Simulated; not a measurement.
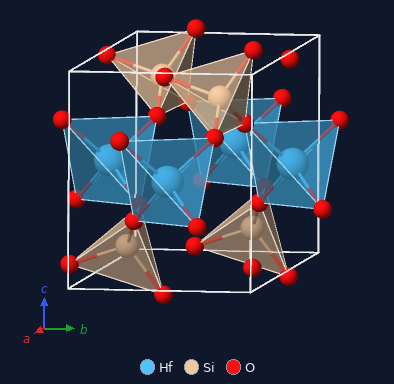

Structure drawing (polyhedral), viewed slightly off an axis. The frame is the conventional unit cell; atoms at its boundary are shown with their periodic copies. Some neighbours outside the box are added.

HfSi2O6, space group C2 (No. 5), a = 9.911 Å, b = 5.008 Å, c = 5.881 Å, α = 90.00°, β = 91.78°, γ = 90.00°. The structure was taken from a structure type filled with these elements by a generator (whether the compound takes this form wasn't checked). Earlier steps of the study, as a rule a relaxation of our own, may have changed the cell and positions, so they can lie some per cent off the listed ones. It went into a calculation with the program.

This one geometry was computed with an electronic-structure code (DFT, plane waves, PAW) at three levels of theory: r2SCAN, PBE and PBEsol.

Question: Which level gives the highest pressure at this volume, and what does that say about its equilibrium volume?

Answer: Highest: PBE (0.0 GPa), which points to the largest equilibrium volume. Lowest, with the smallest volume: r2SCAN (-4.0 GPa). Levels within 0.5 GPa of each other can't be told apart.

Question: How does the band gap change with the level of theory?

Answer: PBEsol: a gap of 4.95 eV, indirect; PBE: a gap of 5.03 eV, indirect; r2SCAN: a gap of 5.58 eV, indirect.

Question: Collect the results in a table.

Answer:
| level | cutoff (eV) | k-mesh of the run's cell | gap (eV) | pressure (GPa) |
| --- | --- | --- | --- | --- |
| r2SCAN | 500 | 6×6×4 | 5.58 | -4.0 |
| PBE | 420 | 6×6×4 | 5.03 | 0.0 |
| PBEsol | 420 | 6×6×4 | 4.95 | -2.7 |

Gaps are taken on the k-mesh, the band path or extra points of each run.

Wall time of the runs with 9 atoms in the input: PBEsol single point, 97 s; PBE single point, 1.7 min; r2SCAN single point, 2.3 min. They ran on 4 threads of Arm Neoverse V1. Launch command: `dft run input.yaml --threads 4 --pin off --max-ram 8192MiB --backend cpu --events-out ev --progress --plain --runs-dir out`. Each time covers all that its run computed. The hosts were shared, so the times are rough. The program was a development build.
